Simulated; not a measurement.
# Wannier-function calculation of CdBr$_{2}$

The run: Wannier-function calculation of CdBr$_{2}$ (R-3m, 3 atoms in the cell). Method and program: maximally localised Wannier functions of r2SCAN bands, plane waves, PAW, no spin polarisation.

The structure was built on a prototype by a generator. The geometry comes from this level: r2scan-rvv10. It belongs to a series of runs on one base structure; here: metal d and anion p.

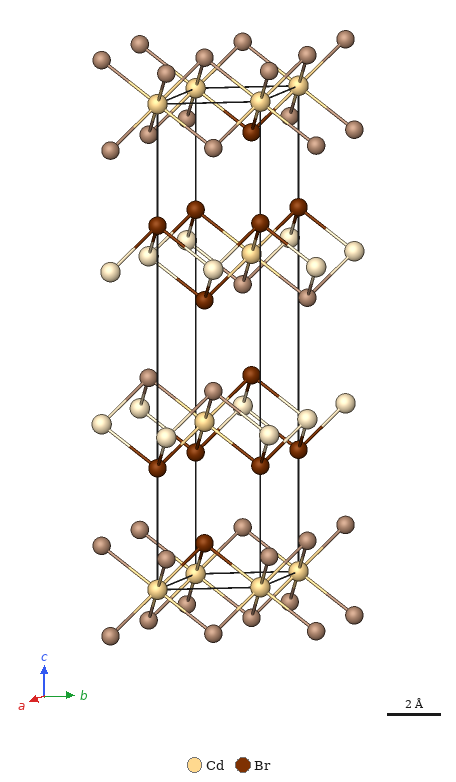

Figure 1. The input geometry (ball-and-stick view of the cell 3 times as large as that of the calculation, set on its symmetry axes, seen slightly off an axis; neighbours outside the cell are drawn fainter). An atom can appear more than once, as a periodic image. Near neighbours in the periodic cell (some may lie outside the picture): Cd has 6 Br at 2.78 Å; Br has 3 Cd at 2.78 Å.

Input:
```yaml
crystal:
  lattice:
    - [1.9907620523, 1.1493670068, 6.2836891573]
    - [-1.9907620523, 1.1493670068, 6.2836891573]
    - [0.0, -2.2987340136, 6.2836891573]
  atoms:
    - { symbol: Cd, position: [0.0, 0.0, 0.0] }
    - { symbol: Br, position: [0.2502722506, 0.2502722506, 0.2502722506] }
    - { symbol: Br, position: [0.7497277494, 0.7497277494, 0.7497277494] }
kpoints:
  mp_grid: { grid: [6, 6, 6] }
  band_path:
    path:
      - [[0.0, 0.0, 0.0], [0.5, 0.5, 0.5], [0.8110286117123, 0.1889713882877, 0.5]]
      - [[0.5, -0.1889713882877, 0.1889713882877], [0.5, -2.764837700711e-16, -2.570845678914e-16], [0.0, 0.0, 0.0], [0.3444856941439, -0.3444856941439, -2.803506973948e-17]]
      - [[0.6555143058561, 2.333778192124e-18, 0.3444856941439], [0.5, 2.889679948229e-16, 0.5], [0.0, 0.0, 0.0]]
    npoints: 10
hamiltonian:
  xc: r2scan
scf:
  occupations: { method: fixed }
  n_extra_bands: 6
output:
  forces: false
  stress: false
  eigenvalues: true
  wannier:
    kmesh: [6, 6, 6]
    projections: [{ species: Cd, l: d, shell: 4 }, { species: Br, l: p, shell: 4 }]
    minimise: true
    write_hr: true
    conv_tol: 1.0e-08
    max_iter: 3000
  write_density: true
  write_potential: true
  elf: true
  volumetric_format: npy
```

File wannier.win:
```
! dft wannier90 interface
! projections by site (counted from 0) and shell: 0 4D, 1 4P, 2 4P
! states of the run's bands (counted from 1): 7-17
! their least projectability: 0.8296
num_bands = 11
num_wann  = 11
num_iter  = 2000
conv_tol = 1e-8
conv_window = 5
guiding_centres = true
write_hr = true

begin unit_cell_cart
Ang
       1.9907620523104819       1.1493670067939483             6.2836891573
      -1.9907620523104819       1.1493670067939483             6.2836891573
                      0.0      -2.2987340135878966             6.2836891573
end unit_cell_cart

begin atoms_frac
Cd                       0.0                      0.0                      0.0
Br              0.2502722506             0.2502722506             0.2502722506
Br              0.7497277494             0.7497277494             0.7497277494
end atoms_frac

mp_grid = 6 6 6
```

Run as:
```bash
dft run input.yaml --threads 4 --pin off --max-ram 3686MiB --backend cpu --events-out ev --progress --plain --runs-dir out
```

Log:
```
basis.fft_grid_basis auto: the FFT boxes are laid along the combinations [[1, -1, 0], [0, 1, 0], [0, -1, 1]] of the cell's own vectors, 3.982, 6.691 and 3.982 Å long. The dense box has 30×50×30 points. Along the cell's own vectors, as sized, it would have 50×50×50, 2.78 times as many. Of the 12 symmetry operations that the crystal satisfies within crystal.symmetry.tolerance (time reversal apart; of a slab, those that keep its plane) the dense box along the cell's own vectors carries 12, and the one as laid loses 8 of those. basis.fft_grid_basis: typed keeps the cell's own vectors: state it where this run's energies or levels are differenced outside the engine with another run's, or held beside a run that keeps those vectors. Those combinations have planes normal to reciprocal vector 3, as the cell's own vectors have. Each planar average written beside output.write_density, output.write_potential has a row for each plane of the box: 30. The volumetric files lie along those combinations, not along the cell's own vectors: a cube or XSF file states them, and fields.json those of NumPy files.
scf.n_extra_bands = 6 over 17 filled bands (N_el = 34.0): the run solves 23 bands
Engine: dft, aarch64-unknown-linux-gnu
Pseudopotentials: kind: paw
Pseudopotential: Cd, paw, valence charge 20, recommended cutoff 500 eV (meta_gga), Cd.paw
Pseudopotential: Br, paw, valence charge 7, recommended cutoff 500 eV (meta_gga), Br.paw
Functional definition: r2SCAN
  parameter k0 = 0.174
  parameter k1 = 0.065
  parameter a1 = 4.9479
  exchange = r2scan_x(k0 = k0, k1 = k1, a1 = a1)
  correlation = r2scan_c
Crystal: 3 atoms, lattice volume = 86.267 Å³
Basis set: ecut = 500 eV, 2201 PW (Γ), FFT grids on a1−a2, a2, −a2+a3, exchange–correlation on 120×200×120 points (64 copies of the dense FFT grid, shifted against one another)
Bands: 23, of which v1, the nominal top of the filled ones, is band 17 counted from 1 (16 counted from 0)
Symmetry: 12 space group operations
Space group: R-3m (ITA 166), of the structure as read, at distance tolerance 4.4e-5 Å
k-points: 32 of 216
Non-local potential: Cd, projectors of the file, l = 0: 3, l = 1: 2, l = 2: 2, l = 3: 1
Non-local potential: Br, projectors of the file, l = 0: 2, l = 1: 2, l = 2: 2
PAW form: soft (Blöchl's): semilocal exchange-correlation on the pseudo side does not see the compensation charge
PAW frozen core: Cd, regenerated for the run's functional (the file was generated under x = pbe(κ = 0.804, μ = 0.2195149727645171), c = pbe(β = 0.06672455060314922))
PAW frozen core: Br, regenerated for the run's functional (the file was generated under x = pbe(κ = 0.804, μ = 0.2195149727645171), c = pbe(β = 0.06672455060314922))
PAW one-centre angular grid: Cd, 590 points (default); XC on 160 Gauss nodes
PAW one-centre angular grid: Br, 302 points (default); XC on 160 Gauss nodes
Initial density: superposition of atomic densities (neutral atoms: chi_scale 0, normalization atom), corrected by the library's trained network
Initial wavefunctions: pseudopotential atomic-orbital guess
Functional: x = r2scan, c = r2scan; τ floored in thin density (d = 2e-4 eV/Å³)
SCF iter   1: F=—  HF=-13857.073886 eV  |F-HF|=—  |Δ(HF+E_count)|=         —  Δρ=4.91e-3  dr2=2.37e-2  dr2_τ=1.98e-2  ethr=1.77e-3  ⟨swp⟩=5.1  Hψ=2920  notcnv=0  defer=128
preconditioner: auto → Resta (q_TF=auto, 2.336 Å⁻¹)  ε∞=3.2  [insulator: Δε(μ)=3.462 eV  Ē_g=13.817 eV  n_scr=22 (ndim 8)  ℏωp=20.4 eV  f_vac=0.088  ε∞_Penn≈3.2]
SCF iter   2: F=—  HF=-13857.082954 eV  |F-HF|=—  |Δ(HF+E_count)|=   9.07e-3  Δρ=2.68e-3  dr2=5.45e-3  dr2_τ=6.53e-4  ethr=6.96e-5  ⟨swp⟩=2.1  Hψ=1415  notcnv=0  defer=128
SCF iter   3: F=—  HF=-13857.083648 eV  |F-HF|=—  |Δ(HF+E_count)|=   6.94e-4  Δρ=4.01e-4  dr2=1.45e-4  dr2_τ=1.58e-5  ethr=1.60e-5  ⟨swp⟩=2.2  Hψ=1061  notcnv=0  defer=128
SCF iter   4: F=—  HF=-13857.083695 eV  |F-HF|=—  |Δ(HF+E_count)|=   4.75e-5  Δρ=8.23e-5  dr2=4.80e-6  dr2_τ=5.59e-7  ethr=4.27e-7  ⟨swp⟩=2.1  Hψ=1138  notcnv=0  defer=128
SCF iter   5: F=—  HF=-13857.083700 eV  |F-HF|=—  |Δ(HF+E_count)|=   4.41e-6  Δρ=2.96e-5  dr2=7.44e-7  dr2_τ=3.08e-8  ethr=1.41e-8  ⟨swp⟩=2.2  Hψ=1202  notcnv=0  defer=80
SCF iter   6: F=-13857.083700 eV  HF=-13857.083700 eV  |F-HF|=1.04e-8  |Δ(HF+E_count)|=   5.10e-8  Δρ=9.45e-6  dr2=6.10e-8  dr2_τ=4.75e-9  ethr=2.94e-10  ⟨swp⟩=8.5  Hψ=3852  notcnv=0
SCF 1 converged in 6 iterations: F = -13857.083700 eV  dr2 = 6.10e-8
  greatest PAW one-centre occupation: 1.002 electrons in one spin orbital (limit 2), on the Cd atom at site 0 (counted from 0), in its partial waves of l = 1
```

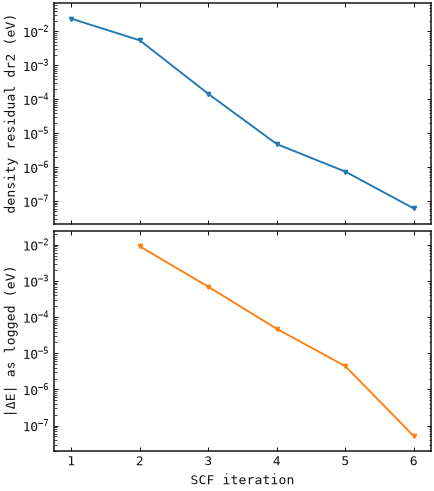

Figure 2. Convergence of the self-consistent field: density residual dr2 and size of the energy change against the SCF iteration. The residual falls at every step.

```
NSCF: frozen V_eff on 73 k-points
NSCF: frozen V_eff on 35 k-points
the Wannier pass solved 35 of the 216 points of its mesh, and has the states at the others by symmetry: states obtained by the crystal's operations at points that were solved too leave a residual of 3.92e-13 eV (read by the count's bands and the next), within 8.33e-6 eV
SCF converged after 6 iterations
Free energy (F): -13857.083700 eV
Harris-Foulkes:  -13857.083700 eV  (|F-HF|=1.04e-8)
Internal energy: -13857.083700 eV  (E = F + TS)
E sigma→0 (E₀):  -13857.083700 eV
Fermi energy:    3.904726 eV
--- Per-component energies (eV) ---
  E_band       = -600.269354
  E_kinetic    = 773.335559
  E_local      = -5177.107919  (includes V_loc(G=0)·N_el)
  E_nonlocal   = 176.415230
  E_hartree    = 2328.890256
  E_xc         = -669.222153
  E_vxc        = -473.437758  (∫ρ·V_xc dr)
  E_paw        = -8648.503231  (= ΣΔE_a)
  E_vpaw       = -585.602914  (= ΣTr[D̂ρ^β])
  E_aug_tail   = 0.000006  (compensation charges beyond the density's cutoff)
  E_vtau       = 28.359637  (kinetic-family band-sum trace: ∫τ·v_τ [+ j·A + Jᵃ·Aᵃ] dr)
  E_ewald      = -2640.010289
  E_core_change = -0.881158  (= ΣΔE_core)
  E_smearing   = -0.000000  (= −TS)
  E_closure    = 0.000000  (closes the sum)
  Σ components = -13857.083700   (vs F -13857.083700, Δ=0.00e0)
--- Band table (eV; the first three rows and the last of 32) ---
  k-point 0: bands = ["-99.6198", "-59.7962", "-59.7962", "-59.7922", "-10.4014", "-9.7675", "-3.3480", "-3.3480", "-3.2065", "-3.0427", "-3.0427", "0.4708", "3.4301", "3.4301", "3.7068", "3.7195", "3.7195", "7.3491", "9.8667", "12.5667", "12.5667", "14.7240", "15.2993"]
  k-point 1: bands = ["-99.6198", "-59.7964", "-59.7963", "-59.7922", "-10.2844", "-9.7612", "-3.3144", "-3.2864", "-3.1534", "-3.0583", "-3.0410", "0.5861", "2.5512", "3.0162", "3.1873", "3.6677", "3.7090", "8.2491", "10.7241", "11.6832", "13.0141", "14.2148", "15.0829"]
  k-point 2: bands = ["-99.6198", "-59.7968", "-59.7964", "-59.7921", "-10.0255", "-9.7562", "-3.2811", "-3.2136", "-3.0790", "-3.0060", "-2.9961", "0.6533", "1.5552", "2.1386", "2.7447", "3.4318", "3.5607", "8.7029", "10.9681", "12.7135", "13.4926", "13.5620", "14.0069"]
  k-point 31: bands = ["-99.6198", "-59.7963", "-59.7963", "-59.7922", "-10.2381", "-9.9625", "-3.3461", "-3.3461", "-3.1786", "-3.0426", "-3.0426", "1.1442", "2.4184", "3.2955", "3.2955", "3.8484", "3.8484", "8.5737", "9.9363", "12.8302", "12.8302", "14.3565", "14.4019"]
Wannier search: line search 1 of at most 3000: gauge-dependent spread (as the search counts it) 0.2889149 Å², largest recent change 6.6e-2 Å² and fall left 2.6e-5 Å² against conv_tol 1.0e-8 Å², 0 stops escaped
```

File v_z.tsv:
```
# z_ang	v_es[eV]	v_tot[eV]
# format = dft-planar-average/11
# xc	r2scan
# density_cutoff_ev	2000
# datasets	Cd=:simpson_from_first_knot:soft:shift=0	Br=:simpson_from_first_knot:soft:shift=0
# lattice	1.990762052	1.149367007	6.283689157
# lattice	-1.990762052	1.149367007	6.283689157
# lattice	0.000000000	-2.298734014	6.283689157
# sites	3
# site	48	0.000000000	0.000000000	0.000000000
# site	35	0.000000000	0.000000000	4.717899082
# site	35	0.000000000	0.000000000	14.133168389
0.000000	3.428466e0	-7.502845e0
0.223032	3.213031e0	-7.680298e0
0.446064	2.696056e0	-8.068810e0
0.669096	2.121634e0	-8.439501e0
0.892128	1.658881e0	-8.671432e0
1.115160	1.413262e0	-8.691542e0
1.338192	1.439435e0	-8.439196e0
1.561224	1.742100e0	-7.882178e0
1.784256	2.283047e0	-7.062215e0
2.007288	2.993706e0	-6.036370e0
2.230320	3.816368e0	-4.876580e0
2.453352	4.745511e0	-3.655912e0
2.676383	5.757706e0	-2.435138e0
2.899415	6.747938e0	-1.325627e0
3.122447	7.530077e0	-4.731539e-1
3.345479	7.837106e0	-1.331681e-1
3.568511	7.530077e0	-4.731539e-1
3.791543	6.747938e0	-1.325627e0
4.014575	5.757706e0	-2.435138e0
4.237607	4.745511e0	-3.655912e0
4.460639	3.816368e0	-4.876580e0
4.683671	2.993706e0	-6.036370e0
4.906703	2.283047e0	-7.062215e0
5.129735	1.742100e0	-7.882178e0
5.352767	1.439435e0	-8.439196e0
5.575799	1.413262e0	-8.691542e0
5.798831	1.658881e0	-8.671432e0
6.021863	2.121634e0	-8.439501e0
6.244895	2.696056e0	-8.068810e0
6.467927	3.213031e0	-7.680298e0
```

File wannier.spreads.toml:
```
omega_i_ang2 = 13.539225167238918
omega_d_ang2 = 0.0019800779553450394
omega_od_ang2 = 0.25599715190214667
omega_total_ang2 = 13.79720239709641
least_projectability = 0.8296232231365036
b_vectors_match_mmn = true
n_iter = 52
converged = true
rejected_fitted_steps = 2

[[wannier]]
r = [-0.000000006378565960633919, -0.0000000012966375513807882, -0.0000000023467099852674195]
spread = 0.5678927969744411

[[wannier]]
r = [-0.000000002664728537480525, -0.0000000018303174880878266, -0.0000000018275841540008841]
spread = 0.5700977656972287

[[wannier]]
r = [-0.0000000008547445468349873, 0.0000000022058837012776886, 0.0000000006616007289578959]
spread = 0.5702201232034659

[[wannier]]
r = [-0.0000000018204493113144527, 0.00000000035542948549211375, -0.0000000008907279627556987]
spread = 0.6310623049555857

[[wannier]]
r = [0.0000000004036000686284313, 0.0000000004300207387502875, 0.0000000003441924667917798]
spread = 0.6398209852191873

[[wannier]]
r = [0.00000044630462976001516, -0.10951927335677294, 4.833144145103344]
spread = 1.8030147539257548

[[wannier]]
r = [0.00000014224911215400732, 0.10951932497430603, 14.01792320342841]
spread = 1.8030147574733917

[[wannier]]
r = [0.09484621345696104, -0.05475932538634762, 14.017923868640517]
spread = 1.8030196965694643

[[wannier]]
r = [0.09484607086590084, 0.05475948682229229, 4.833143545413454]
spread = 1.8030197174919635

[[wannier]]
r = [-0.09484634940508908, -0.05475930966227474, 14.017923544156751]
spread = 1.8030197252336961

[[wannier]]
r = [-0.09484655435785784, 0.054759110097177516, 4.833144111938285]
spread = 1.8030197703529538

[[curvature_check]]
after_line_search = 19
omega_tilde_before_ang2 = 0.28346689936857355
krylov_steps = 34
lowest_ritz_value_ang2 = -0.04429857106561321
residual_ang2 = 3.000789020295963e-15
settled = true
first_negative_step = 3
curvature_along_ang2 = -0.04429656894981786
angle_rad = 0.773021760498597
omega_tilde_after_ang2 = 0.2661690268637814
outcome = "escaped"

[[curvature_check]]
after_line_search = 52
omega_tilde_before_ang2 = 0.2579772298574917
krylov_steps = 29
lowest_ritz_value_ang2 = 4.3799567641041964e-5
residual_ang2 = 3.0687568437139515e-13
settled = true
outcome = "no-negative-curvature"
```

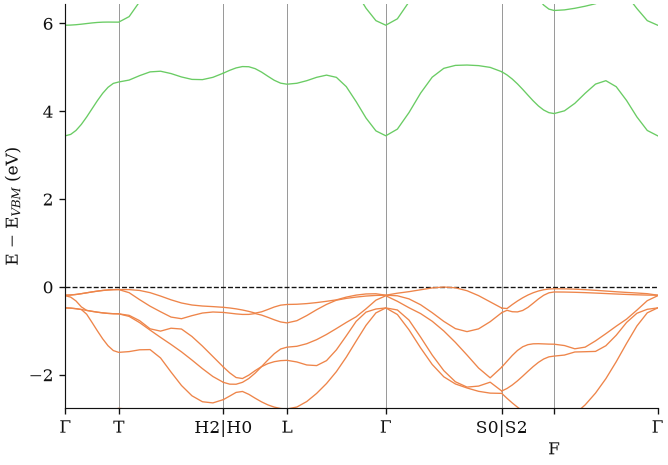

Figure 3. Band structure along Γ–T–H2|H0–L–Γ–S0|S2–F–Γ, with energies from the valence-band top. There is a gap of 3.44 eV on this path, indirect, from between Γ and S0 to Γ.

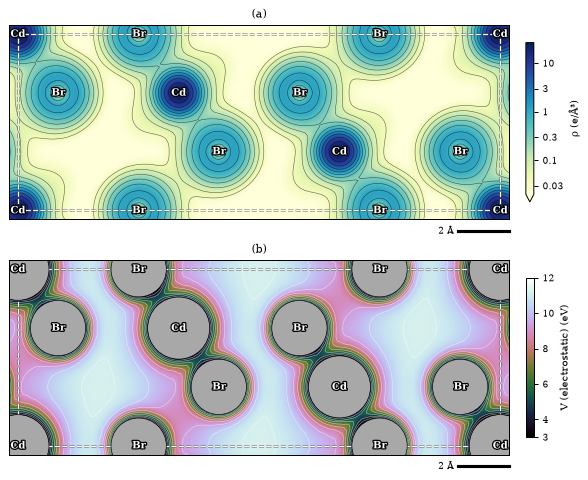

Figure 4. (a) valence charge density (pseudo); (b) electrostatic potential (local pseudopotential plus Hartree) felt by an electron on the (110) plane of the conventional cell. Grey discs, where drawn, cover atomic cores. Cd–Br (2.78 Å): ρ is about 0.28 e/Å³ halfway. Away from the nuclei the density in this plane falls to 0.005 e/Å³ at its lowest. Outside the cores the potential energy rises away from the atoms and is highest about 2.7 Å from the nearest atoms; outside the discs it spans about 8 eV, and its zero is arbitrary. In a PAW calculation such maps are meaningful between the atoms, not at the nuclei.

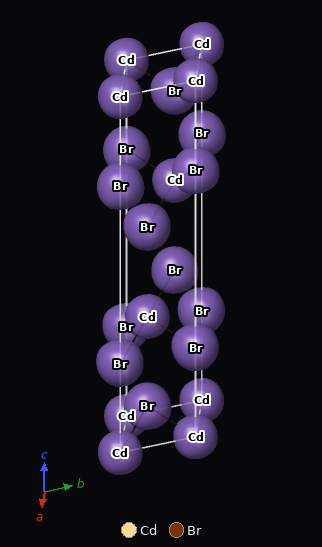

Figure 5. Isosurface of the valence charge density (pseudo) at 0.4 e/Å³ (purple), seen at an oblique angle. Sticks mark near contacts. The outline is the cell set on symmetry axes. At this value the density breaks into separate islands; it holds about 80 % of the electrons treated as valence (semicore included). It is pinched off along the Cd–Br (2.78 Å) contacts. On the grid the lowest density along these lines, outside the cores, is 0.27 e/Å³ (Cd–Br, 2.78 Å).

Summary:

- outcome: converged
- space group (tolerance 0.01 Å): R-3m (166)
- electrons treated: 34
- free energy: −13857.0837 eV
- total spread of the Wannier functions: 13.797 Å²
- Fermi energy: 3.905 eV
- gap on the k-point mesh: 3.44 eV
- hardware: 4 threads of Arm Neoverse V2, 24 GiB of memory available, shared host
- wall time: 5.6 s (CPU time 21 s)
- peak memory: 0.58 GiB
